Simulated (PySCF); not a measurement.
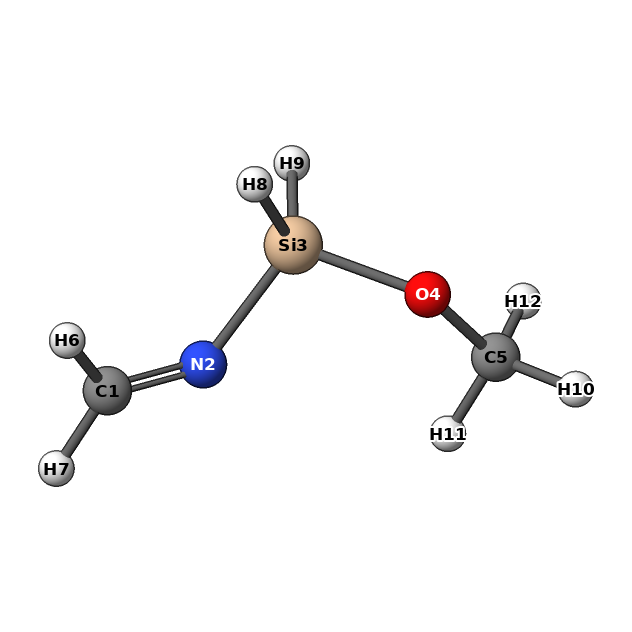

The questions are on isotropic NMR shieldings of the C atoms. Computed geometry: PBE0-D3(BJ)/def2-SVP optimisation. No frequency run is at hand to confirm it as a minimum. Method: GIAO ωB97X-D/pcSseg-2 NMR shielding, non-relativistic, gas phase (PySCF 2.14.0).

Give the isotropic NMR shieldings of the C atoms atom by atom.

```json
{"atom": "C1", "σ (ppm)": "4.3"}
{"atom": "C5", "σ (ppm)": "130.0"}
```

Cost: the wB97X-D/pcSseg-2 NMR shielding run behind this (12 atoms in its input) took 46 s (wall time) on one thread (processor not recorded).
